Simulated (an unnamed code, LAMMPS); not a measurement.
# A frame of liquid 54SiO2-18Na2O-14BaO-14ZnO (mol %) from 2500 K (76 atoms): where an added charge goes, part 2 of 4

Does an extra electron or hole in a frame of liquid 54SiO2-18Na2O-14BaO-14ZnO (mol %) from 2500 K (76 atoms) stay spread out, or do the atoms trap it?

unnamed code; Kohn-Sham DFT, PBE, PAW (set soft_2), plane waves.

The cell: 15 Si, 10 Na, 4 Ba, 4 Zn and 43 O. The starting topology of bonds comes from the classical model. The Brillouin zone is sampled at Γ only, in a cell whose shortest periodic width is 11 Å. The levels lack spin–orbit coupling. The liquid is relaxed first.

So far. Step 2 (Single point at the start): The r.m.s. force at the start is 3.1 eV/Å. Step 3 (Relaxation): The relaxation converged after 36 steps, 32.5 eV below its start, with a largest force component of 0.050 eV/Å.

### Step 4. Single point at the relaxed geometry

One more single point at the end of the walk gives the fuller output and checks the residual forces.

Contents of input.yaml:

```yaml
crystal:
  lattice:
    - [11.0529, 0.0, 0.0]
    - [0.0, 11.0529, 0.0]
    - [0.0, 0.0, 11.0529]
  atoms:
    - { symbol: Si, position: [0.70801, 0.54307, 0.37438] }
    - { symbol: Si, position: [0.01227, 0.8361, 0.90488] }
    - { symbol: Si, position: [0.53265, 0.88464, 0.01408] }
    - { symbol: Si, position: [0.20806, 0.79299, 0.28372] }
    - { symbol: Si, position: [0.7042, 0.28051, 0.92987] }
    - { symbol: Si, position: [0.06625, 0.4205, 0.11013] }
    [... 64 atom lines left out ...]
    - { symbol: O, position: [0.9232, 0.52789, 0.81415] }
    - { symbol: O, position: [0.61778, 0.07245, 0.42268] }
    - { symbol: O, position: [0.82837, 0.79712, 0.17393] }
    - { symbol: O, position: [0.9272, 0.00727, 0.24632] }
    - { symbol: O, position: [0.58899, 0.56369, 0.45853] }
    - { symbol: O, position: [0.24001, 0.55018, 0.64453] }
kpoints:
  mp_grid: { grid: [1, 1, 1] }
hamiltonian:
  xc: pbe
scf:
  occupations: { method: fermi_dirac, width: 0.215 }
output:
  forces: true
  stress: true
  populations: true
  dos:
    method: { smearing: { sigma: 0.08 } }
    de: 0.1
    projected: { site_lists: { Ba: [Ba], Na: [Na], O: [O], Si: [Si], Zn: [Zn] } }
  eigenvalues: true
  write_density: true
  write_potential: true
  volumetric_format: npy
  elf: true
```

Started as:

```bash
$ dft run input.yaml --threads 4 --pin off --max-ram 12288MiB --backend cpu --events-out ev --progress --plain --runs-dir out
```

Numbers of over 12 decimals in the logs are rounded to 6 here.

Log:

```text
[...]
Crystal: 76 atoms, lattice volume = 1350.295 Å³
Basis set: ecut = 420 eV, 26529 PW (Γ), exchange–correlation on 150×150×150 points (8 copies of the dense FFT grid, shifted against one another)
Bands: 341, of which v1, the nominal top of the filled ones, is band 248 counted from 1 (247 counted from 0)
Symmetry: 1 space group operations
[...]
k-points: 1
[...]
SCF iter   1: F=—  HF=-85950.079096 eV  |F-HF|=—  |Δ(HF+E_count)|=         —  Δρ=2.03e-3  dr2=8.14e-2  ethr=1.77e-3  ⟨swp⟩=10.0  Hψ=1774  notcnv=0  defer=10
[...]
SCF iter  10: F=-85950.076400 eV  HF=-85950.076400 eV  |F-HF|=2.06e-8  |Δ(HF+E_count)|=   2.32e-8  Δρ=1.60e-6  dr2=3.46e-8  ethr=2.02e-11  ⟨swp⟩=21.0  Hψ=2816  notcnv=0
SCF 1 converged in 10 iterations: F = -85950.076400 eV  dr2 = 3.46e-8
[...]
WARN: The input density's exchange-correlation potential varies sharply where the density is thin. Do not read a vacuum level from v_tot or v_xc, or from such a field of the output density. On a cell that repeats whose density bears no net charge and no dipole along the vacuum's axis use v_es (v_loc + v_h of the components); [...]
SCF converged after 10 iterations
Free energy (F): -85950.076400 eV
[...]
Internal energy: -85950.054785 eV  (E = F + TS)
E sigma→0 (E₀):  -85950.065593 eV
Entropy (-TS):   -0.021614 eV (-0.284 meV/atom)
Fermi energy:    4.052179 eV
[...]
--- Forces (eV/Å), atoms counted from 1 ---
  atom   1  Si     0.00731113    -0.02394869     0.00034496
  atom   2  Si     0.00273713    -0.00081232     0.01048828
  atom   3  Si    -0.01839244    -0.00301419    -0.01125363
  atom   4  Si     0.02575861    -0.02901430    -0.00501885
  atom   5  Si    -0.00242240     0.03071316    -0.00527554
  atom   6  Si     0.00199561    -0.00435230     0.00233185
  atom   7  Si     0.00074158     0.00602119     0.03214332
  atom   8  Si    -0.01601071     0.02153260     0.00197614
  atom   9  Si     0.01183569     0.01234463     0.01713848
  atom  10  Si    -0.02094666    -0.02580336     0.01778068
  atom  11  Si    -0.01078175    -0.02082290    -0.01362364
  atom  12  Si    -0.01379601    -0.01448365     0.00522182
  atom  13  Si     0.00889555    -0.00356358    -0.01236422
  atom  14  Si    -0.00579291    -0.00126651     0.01907808
[...]
atom  75  O     -0.02349609     0.00061186    -0.00141184
  atom  76  O      0.01381759    -0.00087175    -0.01492301
  max |Σ_I F_I| component: 5.54e-5 eV/Å
--- Stress (GPa, compression-positive) ---
       -2.191079       0.360386      -0.698545
        0.360387       0.044921      -1.061394
       -0.698545      -1.061394      -3.168084
  P = ⅓ Tr σ = -1.7714 GPa (-17.714 kbar)
--- Band table (eV) ---
[...]
--- Löwdin populations: 76 sites ---
  site symbol       q [e]
     0     Si      2.4996
     1     Si      2.3243
     2     Si      2.3926
[...]
75      O      7.0373
  spilling = 0.011146 (of n_electrons = 496.000000)
```

The job ended after 27 s (4 threads of Intel Xeon at 2.80GHz (Skylake/Cascade Lake), shared host; peak memory 1.7 GiB; 93 s of CPU time).

The program notes that the exchange-correlation potential is rough where the density is thin.

The run gave:

- free energy: -85950.0764 eV
- free energy per atom: -1130.9221 eV/atom
- SCF cycles: 10
- pressure: -1.771 GPa
- r.m.s. force component: 0.01144 eV/Å
- longest force: 0.05155 eV/Å
- Fermi energy: 4.052 eV
- gap (highest filled to lowest empty level): 2.799 eV
- spilling of the projection: 0.01115

Löwdin charges by element (they lack the spilled electrons, 0.073 e an atom on average):

| element | coordination | atoms | mean charge (e) | spread | least | most |
| --- | --- | --- | --- | --- | --- | --- |
| Ba | all | 4 | 1.86 | 0.0124 | 1.85 | 1.88 |
| Na | all | 10 | 0.796 | 0.014 | 0.765 | 0.814 |
| O | all | 43 | -0.930 | 0.0899 | -1.06 | -0.798 |
| Si | all | 15 | 1.61 | 0.0648 | 1.50 | 1.71 |
| Zn | all | 4 | 1.48 | 0.0147 | 1.46 | 1.5 |

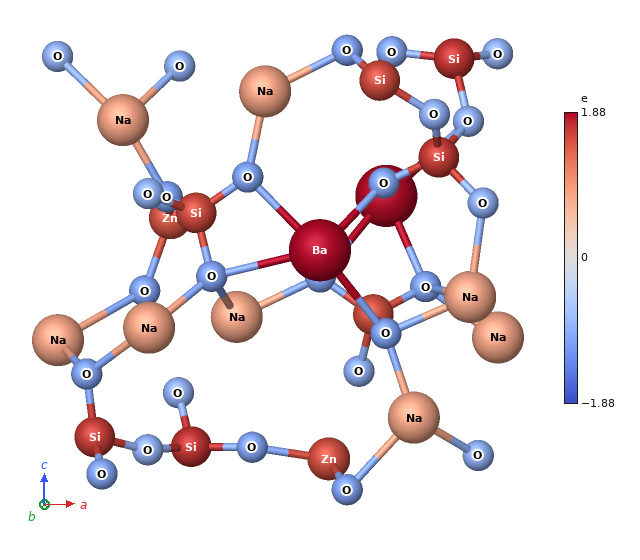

Atoms coloured by Löwdin charge. Drawn is a slice 5 Å thick, seen along the normal of the ac plane.

Density of states as counts of states in windows of 1 eV (from the Fermi level), total and the larger projections:

| from (eV) | to (eV) | total | O p | Si p | Zn d | O s | Ba p |
| --- | --- | --- | --- | --- | --- | --- | --- |
| -18 | -17 | 15.9 | 0.2 | 2.1 | 0.0 | 12.8 | 0.1 |
| -17 | -14 | 0.0 | 0.0 | 0.0 | 0.0 | 0.0 | 0.0 |
| -14 | -13 | 2.2 | 0.1 | 0.0 | 0.0 | 0.0 | 2.1 |
| -13 | -12 | 14.8 | 0.5 | 0.1 | 0.0 | 0.2 | 14.0 |
| -12 | -11 | 6.9 | 0.2 | 0.0 | 0.0 | 0.1 | 6.5 |
| -11 | -10 | 8.0 | 5.2 | 0.5 | 0.0 | 0.4 | 0.0 |
| -10 | -9 | 6.3 | 4.1 | 0.5 | 0.2 | 0.4 | 0.0 |
| -9 | -8 | 12.0 | 7.8 | 1.4 | 1.2 | 0.4 | 0.0 |
| -8 | -7 | 34.9 | 13.9 | 2.6 | 17.0 | 0.5 | 0.0 |
| -7 | -6 | 26.4 | 9.5 | 1.1 | 14.0 | 0.6 | 0.0 |
| -6 | -5 | 41.4 | 30.0 | 3.2 | 3.7 | 2.0 | 0.1 |
| -5 | -4 | 45.2 | 38.3 | 2.4 | 1.2 | 1.2 | 0.2 |
| -4 | -3 | 51.1 | 46.0 | 1.4 | 1.1 | 0.6 | 0.2 |
| -3 | -2 | 56.9 | 52.8 | 0.9 | 1.0 | 0.2 | 0.3 |
| -2 | -1 | 15.8 | 15.0 | 0.2 | 0.2 | 0.0 | 0.1 |
| -1 | 1 | 0.0 | 0.0 | 0.0 | 0.0 | 0.0 | 0.0 |
| 1 | 2 | 2.4 | 0.2 | 0.0 | 0.0 | 0.4 | 0.0 |
| 2 | 3 | 7.5 | 0.9 | 0.3 | 0.0 | 0.7 | 0.0 |
| 3 | 4 | 18.4 | 1.3 | 1.1 | 0.0 | 0.9 | 0.0 |
| 4 | 5 | 27.4 | 1.7 | 2.8 | 0.0 | 1.3 | 0.0 |

The curve was stored every 0.10 eV, coarse against its broadening of 0.08 eV, so these counts are rough.

Between -26 and -18 eV lie 130 more states.

The stored curve holds about 468 of the 496 electrons; the rest, give or take the few that broadening carries across the Fermi level, lie in deeper levels below its range.

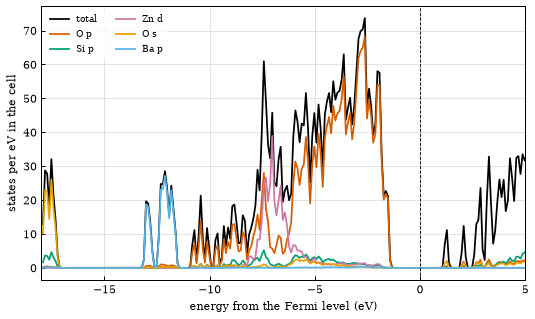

Total and projected density of states, with the broadening of the input.

The levels nearest the highest filled one (over half full), pooled over k-points and spins:

| level less the highest filled one (eV) | occupation |
| --- | --- |
| -0.350 | 2 |
| -0.304 | 2 |
| -0.240 | 2 |
| -0.143 | 2.00 |
| -0.0183 | 2.00 |
| 0 | 2.00 |
| 2.80 | 0.006 |
| 3.62 | 0 |
| 4.23 | 0 |
| 4.40 | 0 |
| 4.43 | 0 |
| 4.75 | 0 |

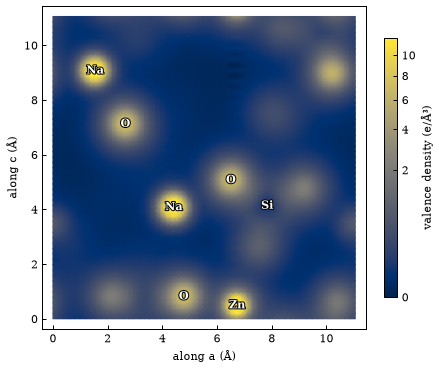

Valence density in the ac plane at fractional y = 0.550, with atoms of Si and Na and Zn and O within 0.2 Å of it. It is the smooth field of the valence electrons, not physical close to the nuclei. The colour scale is stretched toward low values.

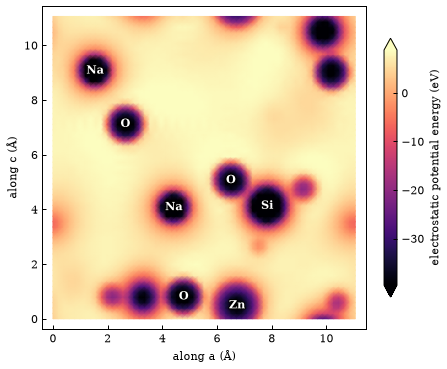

Electrostatic potential energy in the ac plane at fractional y = 0.550, with atoms of Si and Na and Zn and O within 0.2 Å of it. With pseudopotentials it is smooth inside the atoms' cores, unlike the true potential.

Between filled and empty levels lie 2.80 eV (at Γ alone); a semilocal functional tends to put such gaps too low. In a disordered cell it changes from sample to sample and from frame to frame. Mean Löwdin charges: Ba +1.86, Na +0.80, O -0.93, Si +1.61, Zn +1.48 e (they miss 1.1 % of the electrons, so they add up to more than the cell's charge).

### Step 5. An extra electron, atoms held

The electron count changes by one with the atoms held: a vertical process, on a uniform background, with spin and a narrow Fermi–Dirac smearing. Its energy against the neutral cell hangs on the program's zero of potential.

Contents of input.yaml:

```yaml
crystal:
  lattice:
    - [11.0529, 0.0, 0.0]
    - [0.0, 11.0529, 0.0]
    - [0.0, 0.0, 11.0529]
  atoms:
    [... the 76 atom lines of step 4 ...]
total_charge: -1
kpoints:
  mp_grid: { grid: [1, 1, 1] }
hamiltonian:
  xc: pbe
scf:
  occupations: { method: fermi_dirac, width: 0.01 }
  lower_state_search: "off"
output:
  forces: true
  stress: true
  populations: true
  dos:
    method: { smearing: { sigma: 0.15 } }
    de: 0.1
    projected: { site_lists: { Ba: [Ba], Na: [Na], O: [O], Si: [Si], Zn: [Zn] } }
  eigenvalues: true
  write_density: true
  write_potential: true
  volumetric_format: npy
magnetization:
  spin_polarized: true
  initial_magnetization: 1
```

Log:

```text
[...]
Crystal: 76 atoms, lattice volume = 1350.295 Å³
Basis set: ecut = 420 eV, 26529 PW (Γ), exchange–correlation on 150×150×150 points (8 copies of the dense FFT grid, shifted against one another)
Bands: 325, of which v1, the nominal top of the filled ones, is band 249 counted from 1 (248 counted from 0)
Symmetry: 1 space group operations
[...]
k-points: 1
[...]
Starting moments: Σ|m| = 1 μB on 76 of 76 sites
[...]
SCF iter   1: F=—  HF=-85984.412139 eV  |F-HF|=—  |Δ(HF+E_count)|=         —  Δρ=3.74e-2 (↑3.64e-2 ↓3.74e-2)  dr2=1.09e2  dr2_m=2.10e-2  M=1.000 μB ∫|m|=1.012 μB  β_m=1.00  ethr=3.10e-3  ⟨swp⟩=8.0  Hψ=3210  notcnv=0  defer=124
[...]
spin=Collinear: Resta preconditioning applied to the charge; magnetization (m = ρ↑ − ρ↓) channel mixes plain (no charge-response kernel on spin).
SCF iter   2: F=—  HF=-85962.574555 eV  |F-HF|=—  |Δ(HF+E_count)|=         —  Δρ=2.25e-2 (↑2.24e-2 ↓2.25e-2)  dr2=5.04e1  dr2_m=4.58e-4  M=1.000 μB ∫|m|=1.037 μB  β_m=0.30  ethr=3.10e-3  ⟨swp⟩=3.0  Hψ=1237  notcnv=0  defer=142
[...]
SCF iter   8: F=—  HF=-85944.765826 eV  |F-HF|=—  |Δ(HF+E_count)|=   1.11e-2  Δρ=4.52e-4 (↑4.52e-4 ↓4.21e-4)  dr2=1.00e-2  dr2_m=5.52e-4  M=0.807 μB ∫|m|=0.833 μB  β_m=0.30  ethr=5.09e-6  ⟨swp⟩=2.5  Hψ=1257  notcnv=0  defer=144
[...]
spin-set hold released at iteration 8 (site moments contracting): the magnetisation degrees of freedom join the quasi-Newton model from the next iteration; the mixer history was flushed
SCF iter   9: F=—  HF=-85944.770722 eV  |F-HF|=—  |Δ(HF+E_count)|=   4.90e-3  Δρ=3.39e-4 (↑3.39e-4 ↓3.08e-4)  dr2=7.03e-3  dr2_m=3.01e-4  M=0.798 μB ∫|m|=0.824 μB  β_m=0.65  ethr=2.02e-6  ⟨swp⟩=2.5  Hψ=517  notcnv=0  defer=144
[...]
SCF iter  22: F=-85944.783097 eV  HF=-85944.783097 eV  |F-HF|=2.79e-9  |Δ(HF+E_count)|=   3.64e-8  Δρ=4.18e-7 (↑3.73e-7 ↓4.18e-7)  dr2=7.78e-9  dr2_m=3.74e-10  M=0.371 μB ∫|m|=0.384 μB  ethr=6.46e-12  ⟨swp⟩=6.5  Hψ=3942  notcnv=0
SCF 1 converged in 22 iterations: F = -85944.783097 eV  dr2 = 7.78e-9
[...]
SCF converged after 22 iterations
Magnetization: 0.3712 μB (248.6856 up, 248.3144 down)
Absolute magnetization: 0.3858 μB (∫|ρ↑−ρ↓|, with the PAW one-centre terms)
[...]
Per-site moments (μB) at R_I (Å): [(0.000193041, 0.671199), (0.000180077, 0.654973), (0.000484901, 0.670940), (0.00077724, 0.655037), (0.000348946, 0.664412), [...]
Free energy (F): -85944.783097 eV
[...]
Internal energy: -85944.770646 eV  (E = F + TS)
E sigma→0 (E₀):  -85944.776871 eV
Entropy (-TS):   -0.012451 eV (-0.164 meV/atom)
Fermi energy:    5.297118 eV
[...]
--- Forces (eV/Å), atoms counted from 1 ---
  atom   1  Si    -0.01747339    -0.00663774     0.00927624
  atom   2  Si     0.07603082     0.06828761    -0.07807227
  atom   3  Si    -0.07738280    -0.00114328    -0.08656585
  atom   4  Si     0.08373296    -0.14829727     0.25622188
  atom   5  Si     0.03158869    -0.07366781    -0.02766110
  atom   6  Si     0.07811062    -0.12480834    -0.03148754
  atom   7  Si    -0.00059985     0.07045651     0.04500970
  atom   8  Si     0.05034361     0.04012449    -0.00750851
  atom   9  Si     0.09935507     0.06277757    -0.26701117
  atom  10  Si    -0.11738072     0.11438717     0.05737134
  atom  11  Si     0.05722254    -0.18405732     0.06740726
  atom  12  Si     0.02326875    -0.12643721     0.05157640
  atom  13  Si     0.02295439     0.00015984    -0.03130023
  atom  14  Si    -0.05632490     0.05415277    -0.02034122
[...]
atom  75  O      0.02737606    -0.00948103    -0.01251431
  atom  76  O      0.01797040    -0.27421865     0.05019687
  max |Σ_I F_I| component: 8.90e-5 eV/Å
--- Stress (GPa, compression-positive) ---
       -2.196049       0.377441      -0.627384
        0.377442       0.032385      -0.973002
       -0.627384      -0.973001      -2.946040
  P = ⅓ Tr σ = -1.7032 GPa (-17.032 kbar)
--- Band table (eV) ---
[...]
--- Löwdin populations: 76 sites ---
  site symbol       q [e]    m [muB]
     0     Si      2.5041     0.0004
     1     Si      2.3291     0.0013
     2     Si      2.4006     0.0024
[...]
75      O      7.0447     0.0050
  spilling = 0.011211 (of n_electrons = 497.000000)
```

Wall time 82 s (4 threads); peak memory 2.7 GiB; 4.9 min of CPU time.

An extra electron, atoms held: the energy stands 5.29 eV above that of the reference, with a moment of 0.37 μB. An odd electron should give 1 μB; this run ended with the carrier shared between both spins.

The levels nearest the highest filled one (over half full), pooled over k-points and spins:

| level less the highest filled one (eV) | occupation |
| --- | --- |
| -2.90 | 1 |
| -2.78 | 1 |
| -2.78 | 1 |
| 0 | 0.686 |
| 0.0156 | 0.314 |
| 0.900 | 0 |
| 0.941 | 0 |
| 1.42 | 0 |

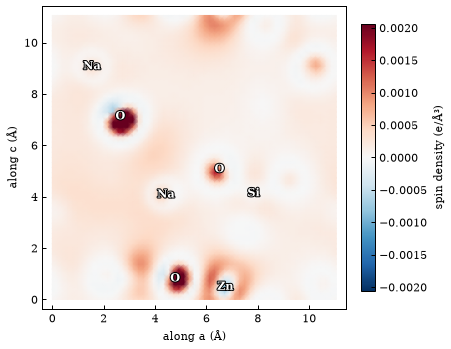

Spin density in the ac plane at fractional y = 0.550, with atoms of Si and Na and Zn and O within 0.2 Å of it.

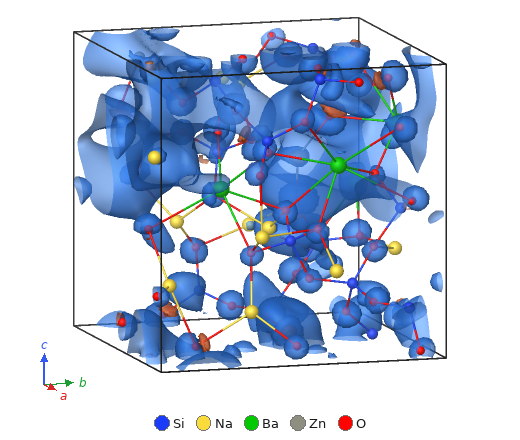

Surfaces of spin density = ±4.4e-4 e/Å³, which hold about 50 % of the integral of its size. The two colours are the two signs. Bonds to atoms that aren't drawn are left out.

(Part 2 of 4 ends here.)

[Logs are printed without paths, hosts, clocks, repeated set-up lines and the standing remarks that a program may print on its own settings, such as how far it seeks lower states.]

[Hosts, paths, dates, database ids (printed as entryN), source tags and the programs' standing remarks are cut or masked in the printed files.]
